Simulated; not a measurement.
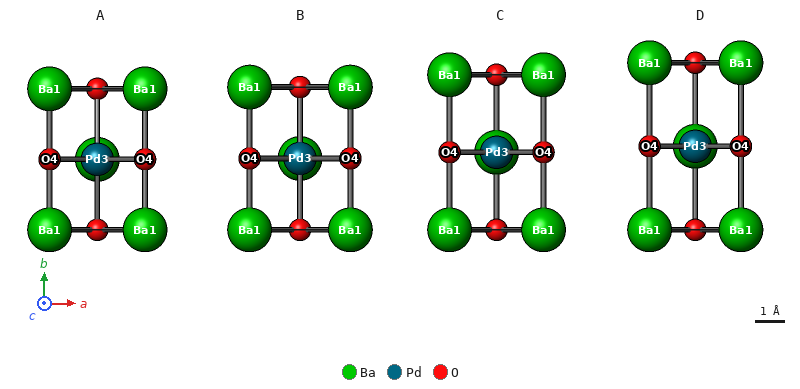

4 geometries from one relaxation of a crystal of BaPd2O3 (built on the NaPr2Se3-71 type type), in shuffled order. The picture is a ball-and-stick view of the conventional cell (2 times the calculation's cell), seen along the c axis. Lengths and directions refer to the drawn axes.

All numbers below come from DFT, PBEsol, plane waves, PAW. (plane-wave cutoff 420 eV; k-point mesh 8 × 8 × 8; occupations fermi dirac; smearing width 0.03 eV; no spin polarisation; cell and atoms relaxed; force threshold 0.01 eV/Å; at most 120 steps)

Q: Order the frames from highest to lowest energy.

A: B, A, C, D. They are steps 0, 2, 4, 20, at +401 meV per atom, +101 meV per atom, +23.8 meV per atom relative to the last. Over 16 accepted moves (20 points after the start) the energy falls by 401 meV per atom. The largest force component goes from 2.4 to 0.00067 eV/Å. The pressure goes from −9.31 to 0.01 GPa. The SCF was repeated 4 times at an unchanged geometry on a basis and grid sized afresh for the cell, which shifted the energy by 7.0 meV per atom at most. The largest moves relative to the cell, 0.48 Å, are those of O atoms. Largest moves by element: O 0.48 Å, Pd 0.11 Å. Ba stays in place. Cell: a 3.508 → 3.179 Å (−9.4 %), b 4.968 → 5.816 Å (+17.1 %), c 10.630 → 9.384 Å (−11.7 %). Volume −6.4 %. Some distances before and after: O–Pd 2.512 → 2.005 Å, O–Pd 2.484 → 2.973 Å, Ba–O 2.484 → 2.908 Å, O–Pd 2.474 → 2.135 Å. Among the angles between lasting bonds that change: Pd–O–Pd 88.6° → 104.9°, O–Pd–O 88.6° → 104.9°, Ba–O–Pd 179.6° → 165.4°. The space group stays Immm (No. 71).

Run time: the PBEsol relaxation behind this (6 atoms in its input) needed 3 min of wall time on 2 threads of Arm Neoverse V1, with a peak memory of 0.56 GiB. Command: `dft run input.yaml --threads 2 --pin off --max-ram 2211MiB --backend cpu --events-out ev --progress --plain --runs-dir out`. The host was shared, so the time is rough. The program was a development build.
